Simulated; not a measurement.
A series of calculations on SiPNH$_{6}$

**1. Relaxation**

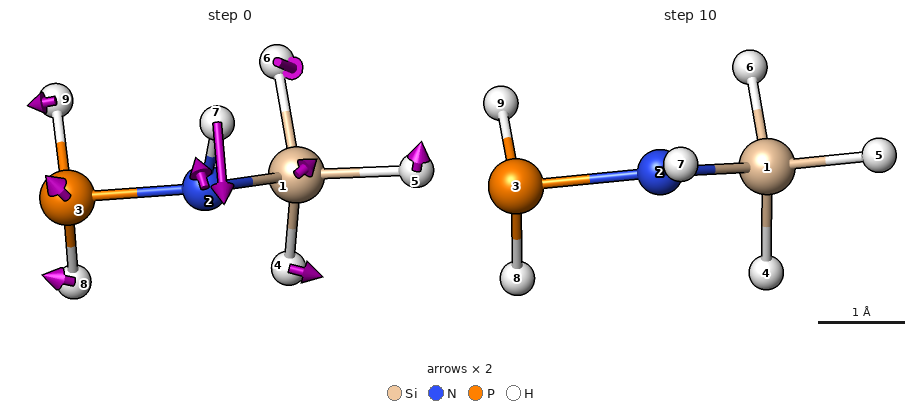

The structure of SiPNH$_{6}$ before (left) and after (right) a relaxation, at one scale. The purple arrows give the displacements, 2 times their true length.

Style: ball-and-stick. Shown from a free direction.

The run was meant to prepare an end point of a later path (torsion) calculation, from a guessed geometry; whether the relaxed structure still is that end point isn't judged here.

Method: RKS PBE-D4/def2-TZVP. (no spin polarisation; force threshold 0.015 eV/Å; at most 40 steps)

**Describe what moved and what it gained.**

After 10 geometry steps the energy has fallen by 14.5 kcal/mol. Largest force component: 3.3 eV/Å at the start, 0.01 eV/Å at the end. The forces were under the threshold at step 6 (counted from 0), but the run went on from there. The largest move after the best rigid fit is that of H7, 0.52 Å. Largest moves by element: H 0.52 Å, P 0.22 Å, N 0.21 Å, Si 0.18 Å. Among the contacts that change: Si1–N2 1.630 → 1.739 Å, P3–H8 1.353 → 1.438 Å, Si1–H4 1.430 → 1.497 Å, Si1–H6 1.531 → 1.498 Å. Bond angles that change, for instance: Si1–N2–P3 114.5° → 126.6°, Si1–N2–H7 110.3° → 119.7°, H8–P3–H9 99.5° → 91.5°. The run took 24 s on 2 threads of AMD EPYC 7R43 64-Core Processor (Zen 3), with other jobs on the host, peak memory 0.17 GiB.

**2. Relaxation**

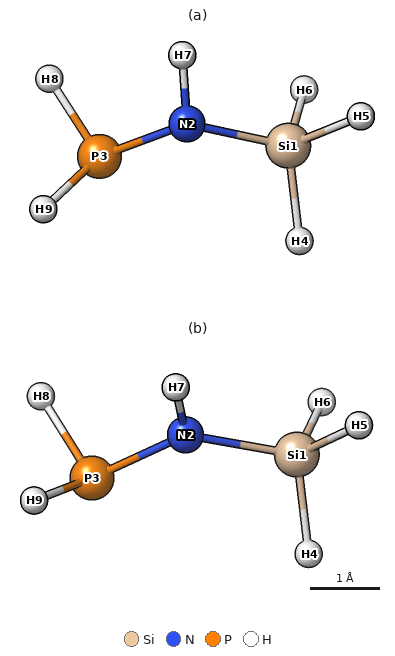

The structure of SiPNH6 before (top) and after (bottom) a relaxation, at one scale.

Style: ball-and-stick. Shown at a tilt.

The run was meant to prepare an end point of a later path (torsion) calculation, from a guessed geometry; whether the relaxed structure still is that end point isn't judged here.

These are results of an electronic-structure code, RKS PBE-D4/def2-TZVP, not measurements. Set-up: no spin polarisation; force threshold 0.015 eV/Å; at most 40 steps.

Question: Describe what moved and what it gained.

Answer: The atom that moves furthest after the best rigid fit is H7 (0.43 Å). Largest moves by element: H 0.43 Å, P 0.17 Å, Si 0.17 Å, N 0.15 Å. Some distances before and after: Si1–N2 1.630 → 1.743 Å, P3–H8 1.353 → 1.438 Å, Si1–H4 1.430 → 1.493 Å, Si1–H6 1.531 → 1.499 Å. Bond angles that change, for instance: Si1–N2–H7 110.3° → 118.1°, Si1–N2–P3 114.5° → 122.0°, H8–P3–H9 99.5° → 92.1°. After 7 accepted moves (8 points after the start) the energy has fallen by 14.8 kcal/mol. The largest force component goes from 3.9 to 0.014 eV/Å. The line search rejected the trial step at point 3 of the run, counted from 0.

**3. Path**

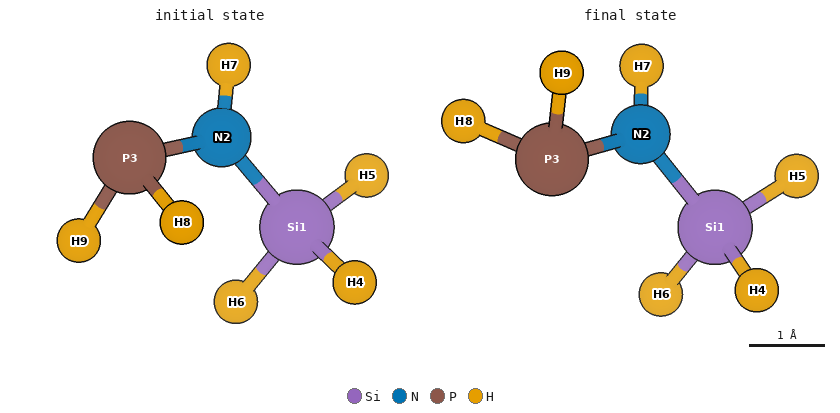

The two relaxed end points of a path for SiPNH$_{6}$. Style: ball-and-stick. Shown from a free direction.

Method: RKS PBE-D4/def2-TZVP.

Set-up: 9 movable images; climbing image; force threshold 0.05 eV/Å; iteration limit 60.

Start:
```xyz
9

Si   -0.4541    0.6665   -0.8576
N     0.8748   -0.0858   -0.0261
P     0.7755   -1.0884    1.3689
H    -1.4233   -0.3681   -1.3394
H     0.1014    1.4287   -2.0190
H    -1.1989    1.5952    0.0515
H     1.8243    0.0757   -0.3450
H    -0.2930   -1.9639    0.9677
H    -0.1182   -0.3063    2.1818
```

End:
```xyz
9

Si   -0.5501    0.7729   -1.0288
N     0.4967   -0.0825    0.0713
P    -0.1141   -1.1861    1.2394
H    -1.5101   -0.1889   -1.6475
H     0.3315    1.3852   -2.0700
H    -1.3445    1.8659   -0.3795
H     1.4702    0.2071    0.1289
H     0.3981   -0.6286    2.4626
H     0.9108   -2.1914    1.2064
```

Q: Predict the minimum-energy path and its barrier.

A: The highest point, image 5, lies 25.9 kJ/mol above the start and 21.3 kJ/mol above the end; the end is at +4.6 kJ/mol relative to the start. The motion is a rotation about the N2–P3 bond by about 185°. No bond forms or breaks between the ends. Bond angles that change up to the highest image, for instance: N2–Si1–H6 111.0° → 114.6°, Si1–N2–H7 119.7° → 116.4°. The band converged in 13 iterations, with a climbing image at the top. At the top, the vibrational analysis gives one imaginary mode (272i cm⁻¹), as a transition state must have.

Energies of the converged images:

```
image  path (Å)  E (kJ/mol)
    0      0.00         0.0
    1      0.67         1.0
    2      1.34         5.6
    3      2.02        13.4
    4      2.69        21.3
    5      3.36        25.9
    6      3.95        16.9
    7      4.54         7.8
    8      5.13         4.7
    9      5.72         4.7
   10      6.31         4.6
```

The geometry at the top of the path:

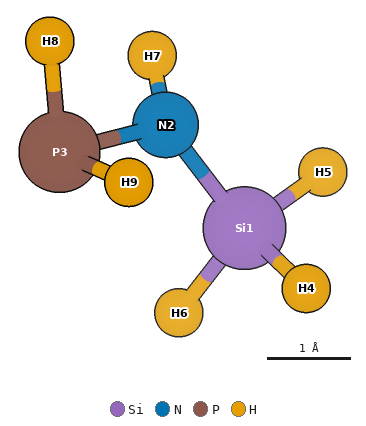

The run took 3.8 min on 2 threads of AMD EPYC 7R43 64-Core Processor (Zen 3), with other jobs on the host, peak memory 0.19 GiB.
